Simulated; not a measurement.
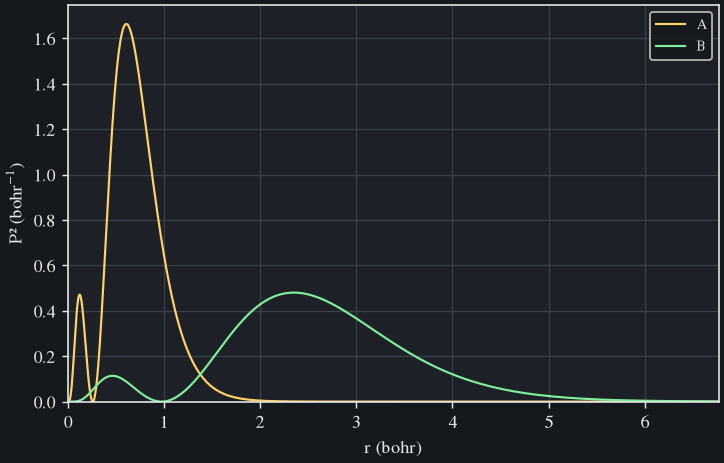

System: the copper ion Cu⁴⁺, configuration [Ne] 3s2 3p5 3d7 4d1 (high spin). Theory: scalar-relativistic Kohn-Sham, SCAN, spin-polarised, spherical densities, finite nucleus (computed with the in-house radial solver).

```
Z 29
configuration [Ne] 3s2 3p5 3d7 4d1 4s0 4p0 4f0 5d0
relativity scalar-relativistic
functional scan,scan
spin polarised
nucleus finite rms 3.8823 fm
c 137.035999084
```

The run was one of a batch (task.json lists them), launched with:
```bash
python run_ks.py task.json out
```

The plot shows the radial probability densities P² of 4d up and 3p up.

Q: Which curve belongs to which orbital?

Answer: A is 3p up; B is 4d up. 3p up: outer maximum at 0.609 bohr, ⟨r⟩ = 0.711 bohr, 1 node, eigenvalue −160.7 eV; 4d up: outer maximum at 2.35 bohr, ⟨r⟩ = 2.61 bohr, 1 node, eigenvalue −28.7 eV.

Time and hardware: the run behind this took 0.23 s (wall time) on one thread of Arm Neoverse N1. The host was shared, so the time is rough.
